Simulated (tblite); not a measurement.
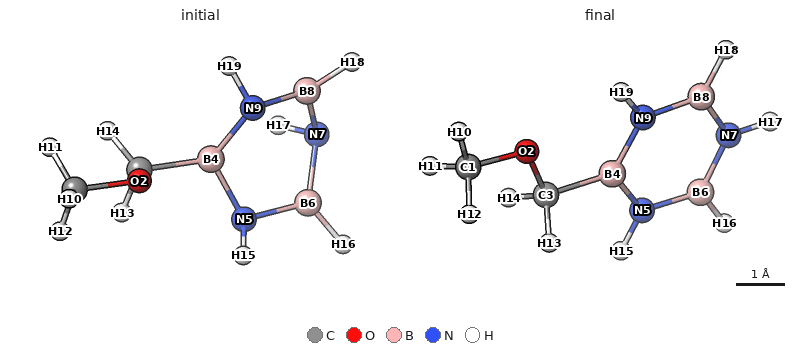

The structure of C2H10B3N3O before (left) and after (right) a relaxation, at one scale.

A ball-and-stick model, seen at a tilt.

Method: tblite, GFN2-xTB geometry optimisation, gas phase. 

Question: What changed between the two?

Answer: The atom that moves furthest after the best rigid fit is H17 (2.05 Å). Largest moves by element: H 2.05 Å, O 0.69 Å, C 0.59 Å, B 0.56 Å, N 0.51 Å. Near-neighbour distances that change, for instance: N7–B8 1.544 → 1.419 Å, B4–N9 1.530 → 1.412 Å, B4–N5 1.533 → 1.418 Å, B8–N9 1.520 → 1.415 Å. Among the angles between lasting bonds that change: B6–N7–B8 107.4° → 123.3°, B8–N9–H19 106.3° → 120.2°, B6–N7–H17 105.4° → 118.3°. After 156 geometry steps the energy has fallen by 90.8 kcal/mol. The run took 1.1 s on 1 thread of AMD EPYC 9B14 (shared host).
